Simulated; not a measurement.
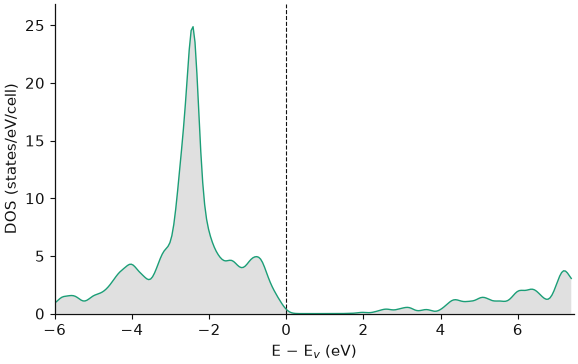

Describe the figure.

Density of states of LuPO₄, space group Cmmm, 6 atoms in the cell, CuTeO4-65 type type. Computed with an electronic-structure code: DFT, r2SCAN+rVV10, plane waves, PAW, no spin polarisation, 6×10×6 k mesh, Fermi-Dirac smearing of 0.03 eV. Energies are counted from the top of the valence band. The curve is built from the levels of the k mesh with Gaussians 0.3 eV wide, which also blur the band edges.

There is a gap; over the k points computed it is 1.65 eV (direct among those points). Within the window shown, the tallest peak of the filled states lies 2.4 eV under the valence-band top, at about 25 states per eV and cell.

Spin-orbit coupling is left out, which matters for Lu.

Time and hardware: the r2SCAN+rVV10 single point behind this (6 atoms in its input) took 20 s on 2 threads of Intel Xeon Platinum 8259CL (Skylake/Cascade Lake). The host was shared, so the time is rough. The program was a development build.
